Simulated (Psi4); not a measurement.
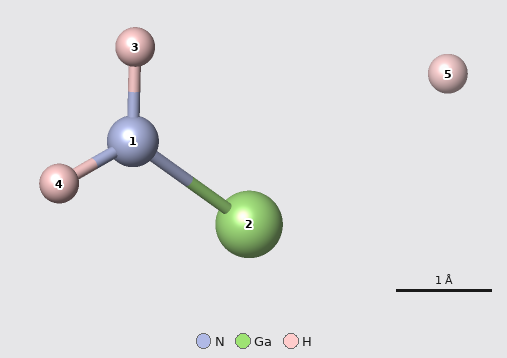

The structure as given in the input (ball-and-stick view, seen at a tilt; atoms are numbered from 1 in the order of the input). Sticks mark near contacts. Bond lengths as drawn: Ga–N 1.83 Å and H–N 1.01 Å.

## Run report: GaNH$_{3}$, single-point calculation (part 1 of 2)

The run: single-point calculation of GaNH$_{3}$, multiplicity 2. Method and program: PBE0/def2-TZVP, UKS, dispersion D4 (Psi4 1.11).

Input file (input.in)
```
memory 1600 MB

molecule system {
  0 2
  N      0.033935    -1.735978     0.742366
  Ga     1.061335    -0.269078     1.094666
  H     -0.700965    -1.753278     0.052566
  H      0.130635    -2.621278     1.209666
  H      0.508200     2.097900    -0.430100
  units angstrom
  symmetry c1
}

set basis def2-TZVP
set reference uks

set reference uhf
set stability_analysis follow
set max_attempts 5
energy("scf")
set reference uks
set stability_analysis none
set guess read
set guess_mix false

energy_value, wavefunction = energy("pbe0-d4", return_wfn=True)
```

Machine: 1 thread of AMD EPYC (Zen 3), 128 GiB of memory available, shared host.

Command:
```bash
psi4 input.in input.out -n 1
```

The program's output
```
Psi4 1.11 release

   => Loading Basis Set <=

    Name: DEF2-TZVP
    Role: ORBITAL
    Keyword: BASIS

         ---------------------------------------------------------
                                   SCF
                              UHF Reference
                        1 Threads,   1525 MiB Core
         ---------------------------------------------------------

  ==> Geometry <==

    Molecular point group: c1
    Full point group: C1

    Geometry (in Angstrom), charge = 0, multiplicity = 2:

       Center              X                  Y                   Z               Mass
    ------------   -----------------  -----------------  -----------------  -----------------
         N           -0.821956622818    -1.210687251959    -0.266155124479    14.003074004430
         GA           0.205443377182     0.256212748041     0.086144875521    68.925573500000
         H           -1.556856622818    -1.227987251959    -0.955955124479     1.007825032230
         H           -0.725256622818    -2.095987251959     0.201144875521     1.007825032230
         H           -0.347691622818     2.623190748041    -1.438621124479     1.007825032230

  Running in c1 symmetry.

  Rotational constants: A =      2.24414  B =      0.33424  C =      0.29091 [cm^-1]
  Rotational constants: A =  67277.62088  B =  10020.24327  C =   8721.30385 [MHz]
  Nuclear repulsion =   90.424206570804543

  Charge       = 0
  Multiplicity = 2
  Electrons    = 41
  Nalpha       = 21
  Nbeta        = 20

  ==> Algorithm <==

  SCF Algorithm Type is DF.
  DIIS enabled.
  MOM disabled.
  Fractional occupation disabled.
  Guess Type is SAD.
  Energy threshold   = 1.00e-06
  Density threshold  = 1.00e-06
  Integral threshold = 1.00e-12

  ==> Primary Basis <==

  Basis Set: DEF2-TZVP
    Blend: DEF2-TZVP
    Number of shells: 39
    Number of basis functions: 97
    Number of Cartesian functions: 109
    Spherical Harmonics?: true
    Max angular momentum: 3

   => Loading Basis Set <=

    Name: (DEF2-TZVP AUX)
    Role: JKFIT
    Keyword: DF_BASIS_SCF

  ==> Integral Setup <==

  DFHelper Memory: AOs need 0.031 GiB; user supplied 1.118 GiB.
  SCF_SUBTYPE=INCORE selected. In-core MEM_DF algorithm will be used.
  Using in-core AOs.

  ==> MemDFJK: Density-Fitted J/K Matrices <==

    J tasked:                   Yes
    K tasked:                   Yes
    wK tasked:                   No
    Memory [MiB]:              1144
    Algorithm:                 Core
    Schwarz Cutoff:           1E-12
    Mask sparsity (%):       1.1478
    Fitting Condition:        1E-10

   => Auxiliary Basis Set <=

  Basis Set: (DEF2-TZVP AUX)
    Blend: DEF2-UNIVERSAL-JKFIT
    Number of shells: 103
    Number of basis functions: 397
    Number of Cartesian functions: 524
    Spherical Harmonics?: true
    Max angular momentum: 5

  Minimum eigenvalue in the overlap matrix is 4.4875246577E-03.
  Reciprocal condition number of the overlap matrix is 7.3934632000E-04.
    Using symmetric orthogonalization.

  ==> Pre-Iterations <==

  SCF Guess: Superposition of Atomic Densities via on-the-fly atomic UHF (no occupation information).

   -------------------------
    Irrep   Nso     Nmo
   -------------------------
     A         97      97
   -------------------------
    Total      97      97
   -------------------------

  ==> Iterations <==

                           Total Energy        Delta E     RMS |[F,P]|

   @DF-UHF iter SAD: -1974.52918593398499   -1.97453e+03   0.00000e+00
   @DF-UHF iter   1: -1977.42233396505708   -2.89315e+00   3.10264e-02 DIIS/ADIIS
   @DF-UHF iter   2: -1973.62794727375945    3.79439e+00   5.67979e-02 DIIS/ADIIS
   @DF-UHF iter   3: -1979.33960958585772   -5.71166e+00   2.59355e-03 DIIS/ADIIS
   @DF-UHF iter   4: -1979.37838153744269   -3.87720e-02   7.39749e-04 DIIS/ADIIS
   @DF-UHF iter   5: -1979.39151407954955   -1.31325e-02   4.26452e-04 DIIS/ADIIS
   @DF-UHF iter   6: -1979.39710918978039   -5.59511e-03   2.25527e-04 DIIS/ADIIS
   @DF-UHF iter   7: -1979.39869836418848   -1.58917e-03   1.01583e-04 DIIS/ADIIS
   @DF-UHF iter   8: -1979.39887774588055   -1.79382e-04   3.27131e-05 DIIS
   @DF-UHF iter   9: -1979.39890598320289   -2.82373e-05   1.36011e-05 DIIS
   @DF-UHF iter  10: -1979.39891240511952   -6.42192e-06   4.20423e-06 DIIS
   @DF-UHF iter  11: -1979.39891298931911   -5.84200e-07   2.15141e-06 DIIS
   @DF-UHF iter  12: -1979.39891326700604   -2.77687e-07   1.48611e-06 DIIS
   @DF-UHF iter  13: -1979.39891348163314   -2.14627e-07   9.30586e-07 DIIS
  Energy and wave function converged.

    Wavefunction stable under totally symmetric rotations.
    Lowest totally symmetric eigenvalue: 0.051402
    Lowest UHF->UHF stability eigenvalues:
       A 0.051402

    Stability analysis over.

  ==> Post-Iterations <==

   @Spin Contamination Metric:   1.137947556E-01
   @S^2 Expected:                7.500000000E-01
   @S^2 Observed:                8.637947556E-01
   @S   Expected:                5.000000000E-01
   @S   Observed:                5.000000000E-01

    Orbital Energies [Eh]
    ---------------------

    Alpha Occupied:

       1A   -378.792715     2A    -48.144213     3A    -42.471310
       4A    -42.471098     5A    -42.468838     6A    -15.519611
       7A     -6.373011     8A     -4.464991     9A     -4.464103
      10A     -4.458623    11A     -1.187163    12A     -1.177270
      13A     -1.177252    14A     -1.170917    15A     -1.170640
      16A     -1.086464    17A     -0.635846    18A     -0.580801
      19A     -0.492939    20A     -0.389534    21A     -0.316566

    Alpha Virtual:

      22A      0.071583    23A      0.074564    24A      0.119474
      25A      0.203092    26A      0.204913    27A      0.292806
      28A      0.295906    29A      0.322906    30A      0.349127
      31A      0.366596    32A      0.375448    33A      0.401331
      34A      0.402634    35A      0.436727    36A      0.523745
      37A      0.574410    38A      0.578345    39A      0.680353
      40A      0.696415    41A      0.739794    42A      0.757623
      43A      0.983242    44A      0.999538    45A      1.005054
      46A      1.042958    47A      1.056996    48A      1.111865
      49A      1.120801    50A      1.121514    51A      1.170054
      52A      1.199370    53A      1.324271    54A      1.345155
      55A      1.478307    56A      1.533905    57A      1.614914
      58A      1.630846    59A      1.678573    60A      1.738351
      61A      1.745647    62A      1.834950    63A      2.006891
      64A      2.164895    65A      2.226930    66A      2.304134
      67A      2.536961    68A      2.550386    69A      2.551073
      70A      2.598484    71A      2.605076    72A      2.622067
      73A      2.693251    74A      2.708098    75A      2.733748
      76A      2.810515    77A      2.938633    78A      3.176878
      79A      3.458930    80A      3.592158    81A      3.697781
      82A      3.843066    83A      4.012845    84A      4.415458
      85A      4.612499    86A      4.686265    87A      4.691831
      88A      4.848151    89A      5.051061    90A      5.186110
      91A      5.241671    92A      5.359002    93A      5.467518
      94A      5.724780    95A      5.742159    96A      6.151377
      97A     33.096021

    Beta Occupied:

       1A   -378.792473     2A    -48.143988     3A    -42.471244
       4A    -42.471080     5A    -42.468707     6A    -15.519290
       7A     -6.372297     8A     -4.464742     9A     -4.463760
      10A     -4.458358    11A     -1.186833    12A     -1.177060
      13A     -1.177025    14A     -1.170761    15A     -1.170396
      16A     -1.085914    17A     -0.635585    18A     -0.577356
      19A     -0.389604    20A     -0.317864

    Beta Virtual:

      21A      0.027831    22A      0.074070    23A      0.113467
      24A      0.122957    25A      0.204414    26A      0.207613
      27A      0.295879    28A      0.298021    29A      0.331992
      30A      0.367677    31A      0.371867    32A      0.380790
      33A      0.405336    34A      0.437116    35A      0.505249
      36A      0.540002    37A      0.576288    38A      0.578563
      39A      0.683815    40A      0.697199    41A      0.741515
      42A      0.758792    43A      0.985898    44A      1.002842
      45A      1.007058    46A      1.043845    47A      1.056436
      48A      1.116557    49A      1.122497    50A      1.130148
      51A      1.173179    52A      1.200987    53A      1.324750
      54A      1.348363    55A      1.479897    56A      1.539111
      57A      1.647517    58A      1.722272    59A      1.746129
      60A      1.752664    61A      1.785856    62A      1.929226
      63A      2.007081    64A      2.165103    65A      2.227015
      66A      2.304240    67A      2.545572    68A      2.550826
      69A      2.599528    70A      2.599897    71A      2.613122
      72A      2.643661    73A      2.693845    74A      2.727758
      75A      2.733806    76A      2.812086    77A      2.938971
      78A      3.177237    79A      3.459529    80A      3.592402
      81A      3.698721    82A      3.844482    83A      4.013952
      84A      4.415836    85A      4.612905    86A      4.686271
      87A      4.691923    88A      4.848376    89A      5.051328
      90A      5.186288    91A      5.242020    92A      5.359509
      93A      5.468075    94A      5.725448    95A      5.742241
      96A      6.151536    97A     33.096273

    Final Occupation by Irrep:
              A
    DOCC [    20 ]
    SOCC [     1 ]
    NA   [    21 ]
    NB   [    20 ]

  @DF-UHF Final Energy: -1979.39891348163314

   => Energetics <=

    Nuclear Repulsion Energy =             90.4242065708045430
    One-Electron Energy =               -2942.1166438377513259
    Two-Electron Energy =                 872.2935237853138233
    Total Energy =                      -1979.3989134816329170

  UHF NO Occupations:
  HONO-2 :   19  A 1.9999226
  HONO-1 :   20  A 1.9415877
  HONO-0 :   21  A 1.0000000
  LUNO+0 :   22  A 0.0584123
  LUNO+1 :   23  A 0.0000774
  LUNO+2 :   24  A 0.0000502
  LUNO+3 :   25  A 0.0000241

Computation Completed

Properties will be evaluated at   0.000000,   0.000000,   0.000000 [a0]

Properties computed using the SCF density matrix

 Multipole Moments:

 ------------------------------------------------------------------------------------
     Multipole            Electronic (a.u.)      Nuclear  (a.u.)        Total (a.u.)
 ------------------------------------------------------------------------------------

 L = 1.  Multiply by 2.5417464519 to convert [e a0] to [Debye]
 Dipole X            :          3.5760986           -3.8073381           -0.2312395
 Dipole Y            :          1.8877999           -2.3300310           -0.4422312
 Dipole Z            :          2.5873038           -2.6192097           -0.0319059
 Magnitude           :                                                    0.5000581

 ------------------------------------------------------------------------------------

	total time  =          5 seconds =       0.08 minutes

   => Loading Basis Set <=

    Name: DEF2-TZVP
    Role: ORBITAL
    Keyword: BASIS

   => PBE0-D4(BJ,EEQ)ATM: Empirical Dispersion <=

        a1 =       0.400856
        a2 =       5.029288
       alp =      16.000000
        s6 =       1.000000
        s8 =       1.200655
        s9 =       1.000000
        ga =       3.000000
        gc =       2.000000
        wf =       6.000000

         ---------------------------------------------------------
                                   SCF
                              UKS Reference
                        1 Threads,   1525 MiB Core
         ---------------------------------------------------------

  ==> Geometry <==

    Molecular point group: c1
    Full point group: C1
```

The Psi4 run behind this (5 atoms in its input) took 18 s of wall time on one thread of AMD EPYC 7R43 (Zen 3). The machine was shared with other jobs, which can slow a run.
